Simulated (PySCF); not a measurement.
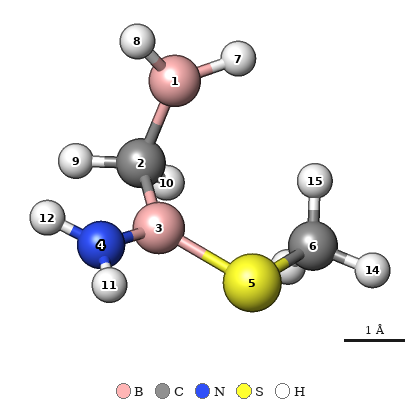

**Figure 1.** The input geometry (ball-and-stick view, seen at a tilt; atoms are numbered from 1 in the order of the input). Bond lengths as drawn: B–C 1.56 to 1.60 Å, B–H 1.17 Å, B–N 1.39 Å, B–S 1.81 Å, C–H 1.08 to 1.09 Å, C–S 1.82 Å and H–N 1.01 Å.

## NMR shielding calculation of C2H9B2NS

C2H9B2NS, SMILES BCB(N)SC, computed with GIAO wB97X-D/pcSseg-1 NMR shielding, non-relativistic, gas phase (PySCF 2.14.0).

Some settings of this run were made unusual or wrong on purpose. The geometry comes from this level: GFN2-xTB. Figures and captions count atoms from 1; the log counts them from 0 in places.

The input:
```
{"job": {"kind": "nmr", "xc": "wB97X-D", "basis": "pcSseg-1", "pop": false, "scf": {"guess": "random", "max_cycle": 59}}, "charge": 0, "multiplicity": 1}
B     -1.441441     1.243768    -0.079892
C     -0.994832    -0.201784    -0.461321
B     -0.072605    -0.759191     0.724971
N     -0.630860    -1.525647     1.740547
S      1.710916    -0.450645     0.846970
C      2.093582     0.573000    -0.614172
H     -0.866537     2.183992    -0.478334
H     -2.342267     1.400815     0.651517
H     -1.848644    -0.875920    -0.536019
H     -0.451038    -0.240776    -1.404689
H     -0.095069    -1.895512     2.507560
H     -1.609500    -1.746990     1.799867
H      2.001169    -0.027928    -1.514144
H      3.119438     0.906825    -0.498262
H      1.423272     1.423982    -0.648961
```

The first line tells a small driver script what to run in PySCF; the rest is the geometry in Å.

Run on 1 CPU thread, shared host.

Launched with:
```bash
OMP_NUM_THREADS=1 python <driver script> task.json out
```

Output:
```
start from random orthonormal orbitals
final grid: 115920 points
cycle   1  E = -435.0345172196  dE = -2.849e+02  |g| = 2.929e+01  |ddm| = 1.574e+02
cycle   2  E = -336.3141542300  dE =  9.872e+01  |g| = 1.595e+01  |ddm| = 4.205e+01
cycle   3  E = -413.1794257397  dE = -7.687e+01  |g| = 2.155e+01  |ddm| = 4.206e+01
cycle   4  E = -511.1352181563  dE = -9.796e+01  |g| = 1.563e+01  |ddm| = 1.778e+01
cycle   5  E = -548.3302023116  dE = -3.719e+01  |g| = 9.836e+00  |ddm| = 1.951e+01
cycle   6  E = -569.2528509426  dE = -2.092e+01  |g| = 5.171e+00  |ddm| = 1.599e+01
cycle   7  E = -484.3820048161  dE =  8.487e+01  |g| = 1.548e+01  |ddm| = 3.862e+01
cycle   8  E = -523.7943871165  dE = -3.941e+01  |g| = 1.145e+01  |ddm| = 3.042e+01
cycle   9  E = -533.1049722039  dE = -9.311e+00  |g| = 1.091e+01  |ddm| = 4.551e+00
cycle  10  E = -537.8150123249  dE = -4.710e+00  |g| = 1.007e+01  |ddm| = 2.282e+00
cycle  11  E = -561.3619156079  dE = -2.355e+01  |g| = 7.088e+00  |ddm| = 9.647e+00
cycle  12  E = -577.1399796708  dE = -1.578e+01  |g| = 3.707e+00  |ddm| = 1.558e+01
cycle  13  E = -583.7777693495  dE = -6.638e+00  |g| = 1.205e+00  |ddm| = 1.051e+01
cycle  14  E = -584.1973148700  dE = -4.195e-01  |g| = 3.233e-01  |ddm| = 1.644e+00
cycle  15  E = -584.2337882283  dE = -3.647e-02  |g| = 9.877e-02  |ddm| = 4.894e-01
cycle  16  E = -584.2363967283  dE = -2.608e-03  |g| = 4.159e-02  |ddm| = 1.420e-01
cycle  17  E = -584.2368616335  dE = -4.649e-04  |g| = 1.426e-02  |ddm| = 4.590e-02
cycle  18  E = -584.2369386521  dE = -7.702e-05  |g| = 3.536e-03  |ddm| = 2.167e-02
cycle  19  E = -584.2369496843  dE = -1.103e-05  |g| = 1.421e-03  |ddm| = 8.888e-03
cycle  20  E = -584.2369514842  dE = -1.800e-06  |g| = 4.711e-04  |ddm| = 3.742e-03
cycle  21  E = -584.2369516581  dE = -1.740e-07  |g| = 1.715e-04  |ddm| = 1.111e-03
cycle  22  E = -584.2369516772  dE = -1.911e-08  |g| = 5.891e-05  |ddm| = 3.108e-04
cycle  23  E = -584.2369516802  dE = -2.929e-09  |g| = 1.741e-05  |ddm| = 1.279e-04
cycle  24  E = -584.2369516804  dE = -2.523e-10  |g| = 6.498e-06  |ddm| = 4.288e-05
converged SCF energy = -584.2369516804

GIAO shielding tensors (ppm)
atom      isotropic    diamagn.    paramagn.     s11        s22        s33       span
  0 B       21.026     192.181    -171.155    -53.924    -16.941    133.943    187.867
  1 C      152.969     256.943    -103.974     97.495    160.532    200.879    103.384
  2 B       60.866     193.537    -132.671     30.829     46.296    105.472     74.643
  3 N      171.320     316.238    -144.917     94.063    199.600    220.299    126.236
  4 S      571.313    1059.431    -488.118    464.541    561.215    688.182    223.641
  5 C      171.240     251.878     -80.638    157.703    167.531    188.487     30.783
  6 H       24.167      30.471      -6.303     16.492     26.315     29.694     13.202
  7 H       24.420      30.172      -5.752     17.398     26.888     28.974     11.576
  8 H       29.827      32.529      -2.702     26.402     28.232     34.848      8.446
  9 H       29.519      34.170      -4.651     25.763     30.280     32.515      6.751
 10 H       28.398      30.188      -1.790     22.327     26.751     36.117     13.790
 11 H       28.195      30.910      -2.714     22.776     25.535     36.275     13.499
 12 H       29.414      31.467      -2.052     24.489     27.513     36.241     11.752
 13 H       29.822      29.398       0.425     24.342     27.207     37.919     13.577
 14 H       29.353      32.467      -3.114     24.054     27.766     36.238     12.183
```

What the run reported:

- outcome: converged
- total energy: −584.236952 hartree
- HOMO: −8.51 eV
- LUMO: 0.61 eV
- dipole moment: 1.36 D
- isotropic shielding, B: 21.0 to 60.9 ppm
- isotropic shielding, C: 153.0 to 171.2 ppm
- isotropic shielding, N: 171.3 ppm
- isotropic shielding, S: 571.3 ppm
- isotropic shielding, H: 24.2 to 29.8 ppm
- wall time: 36 s
- peak memory: 0.77 GiB

Diagnosis:

Some settings of this run were drawn to be unusual or wrong. It converged; results that depend on the unusual settings are not reference values.

Hardware: one thread of Arm Neoverse V1. The machine was shared with other jobs.
